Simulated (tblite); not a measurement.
## Nudged elastic band of C$_{4}$H$_{9}$FSi

- system: C$_{4}$H$_{9}$FSi
- method: GFN2-xTB climbing-image nudged elastic band, gas phase (tblite 0.8.0)

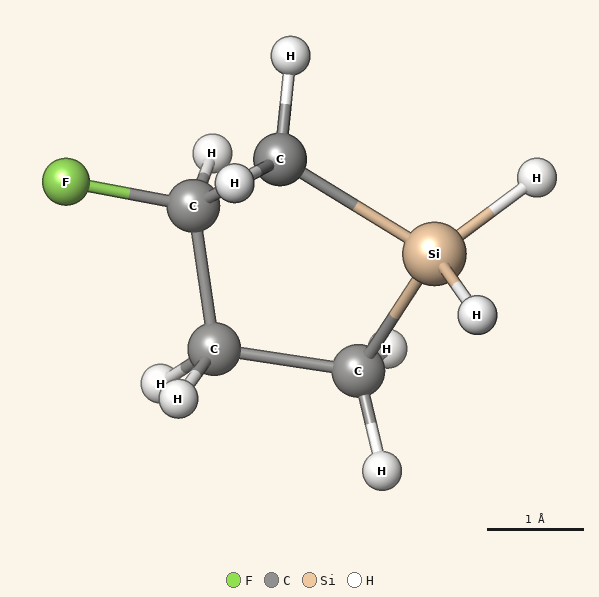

The structure (ball-and-stick view, seen at a tilt). Bond lengths as drawn: C–C 1.52 to 1.53 Å, C–F 1.39 Å, C–H 1.09 to 1.10 Å, C–Si 1.91 Å and H–Si 1.46 Å.

## Input file
```
{"job": {"xc": "GFN2-xTB", "basis": "xTB", "kind": "neb"}, "charge": 0, "multiplicity": 1}
F      0.542882    -2.198433     1.148408
C      0.133491    -0.903990     0.872957
C     -0.883153    -0.905736    -0.263935
C     -1.158288     0.551004    -0.635869
Si     0.538069     1.413651    -0.481844
C      1.320598    -0.037541     0.473066
H     -0.326406    -0.537737     1.799617
H     -1.790836    -1.436600     0.028442
H     -0.441294    -1.434775    -1.110859
H     -1.874279     0.978426     0.067187
H     -1.611249     0.615311    -1.622904
H      1.190918     1.643776    -1.772033
H      0.476041     2.646225     0.306546
H      1.909689     0.242921     1.343437
H      1.969404    -0.628513    -0.174129
```

The first line tells a small driver script what to run in tblite; the rest is the geometry in Å.

Machine: 1 CPU thread, shared host.

Launch command:
```bash
OMP_NUM_THREADS=1 python <driver script> task.json out
```

## What the program printed
```
image   E - E0 / eV
  0       0.0000
  1       0.0332
  2       0.1201
  3       0.1515
  4       0.1308
  5       0.0569
  6       0.0055
```

## Results in brief

```csv
quantity,value
outcome,converged
forward barrier,0.152 eV
wall time,1.8 s
peak memory,0.2 GiB
```

Hardware used: one thread of Intel Xeon Platinum 8259CL. The machine was shared with other jobs.
